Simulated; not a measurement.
C₂H₆Zn···HCl

Input file:

```
crystal:
  periodic: [false, false, false]
  atoms:
    - {symbol: Zn, position_ang: [0.230433, -0.358888, -0.316724]}
    - {symbol: C, position_ang: [1.524390, 0.949024, 0.336225]}
    - {symbol: C, position_ang: [-0.994945, -1.695828, -1.007222]}
    - {symbol: H, position_ang: [-0.595389, 1.883994, 1.519892]}
    - {symbol: Cl, position_ang: [-1.808714, 1.468716, 1.499602]}
    - {symbol: H, position_ang: [2.525978, 0.743839, -0.050999]}
    - {symbol: H, position_ang: [1.263891, 1.965176, 0.021982]}
    - {symbol: H, position_ang: [1.596478, 0.934040, 1.428820]}
    - {symbol: H, position_ang: [-1.778848, -1.227242, -1.608234]}
    - {symbol: H, position_ang: [-0.482486, -2.429336, -1.634839]}
    - {symbol: H, position_ang: [-1.480688, -2.233393, -0.188502]}
basis:
  gaussian: {orbitals: def2-TZVPP}
hamiltonian: {xc: pbe0, dispersion: d4}
output: {orbitals: {seedname: orbitals}}
```

Command:

```sh
dft run in.yaml --threads 8 --pin off --events-out ev --progress --plain --max-ram 19148MiB
```

The reactant side of a reaction path; geometry: PBE0-D4/def2-TZVP.

All numbers below come from RKS PBE0-D4/def2-TZVPP.

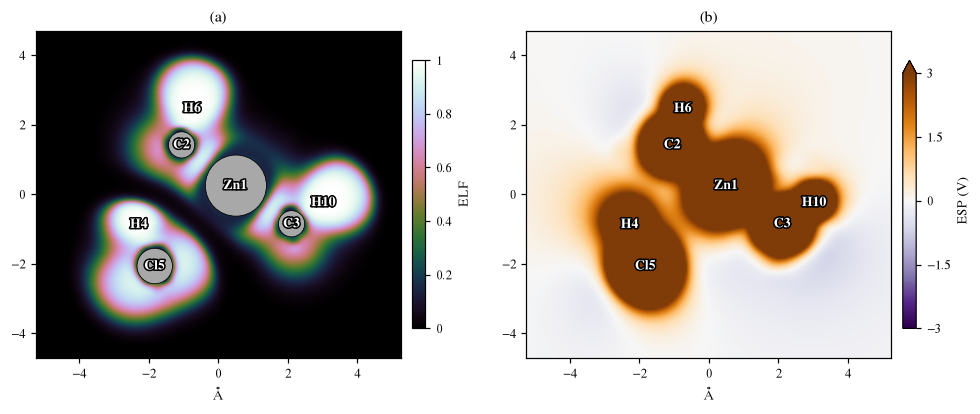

Figure 1. (a) ELF; (b) electrostatic potential on the plane of atoms Zn1, C2 and H6. Grey discs cover the atomic cores in the ELF map.

Question: Interpret the plot.

Answer: The section cuts through Zn, C, H and Cl sites.
Zn1···Cl5 (3.29 Å): the ELF dips to about 0.05 between them.
C–Zn (1.94 Å): the ELF peaks at about 0.90 in the valence shell of C, 0.7 Å from its nucleus, and is about 0.45 at the midpoint.
C–H (1.09 Å): the ELF climbs to about 1 towards the hydrogen, as it does in any bond to H (an ordinary covalent bond to hydrogen).
Cl–H (1.28 Å): the ELF climbs to about 1 towards the hydrogen.
The ELF also peaks beside Cl5, away from the bonds: lone-pair regions.
Outside the dense part of the complex the potential is most negative (−0.7 V) near C3.

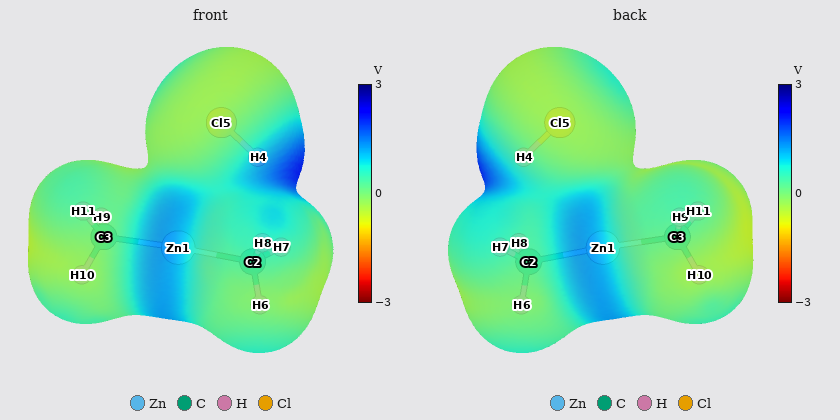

Figure 2. The molecular electrostatic potential painted on the density surface at 0.002 e/bohr³, seen from the front and from behind; the colour scale runs from red (negative) to blue (positive).

Question: Where is the surface potential most negative and most positive?

Answer: The most negative region (about −0.6 V) lies over C3, the most positive (about +2.0 V) over H4. Cl5 shows a σ-hole: about +0.6 V at the tip opposite its bond, against about −0.2 V on its flanks.

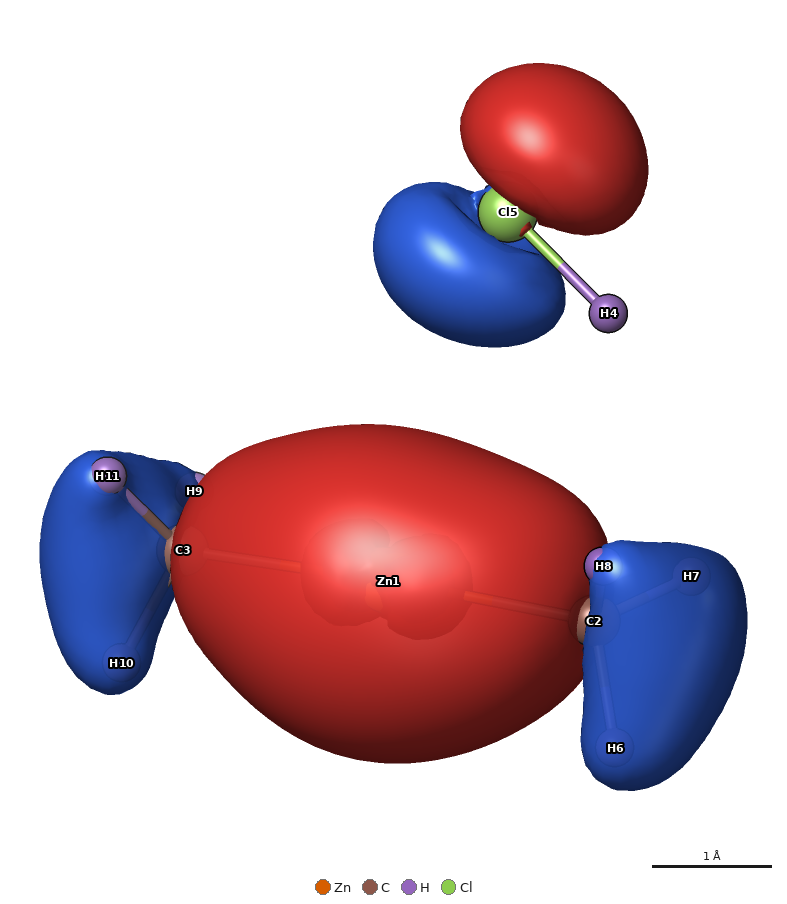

Figure 3. The HOMO−1 at ±0.1 Å⁻³ᐟ² (red and blue are the two phases), seen at a tilt.

Question: What is the character of this orbital?

Answer: It lies mainly on Zn1 (about 40 %), C2 (about 20 %), Cl5 (about 15 %) and C3 (about 15 %). Its energy is −8.64 eV.

Timing: the PBE0-D4/def2-TZVPP run behind this (11 atoms in its input) took 2.4 s of wall time on 8 threads of Arm Neoverse V1. The host was shared with other jobs. The program was a development build.
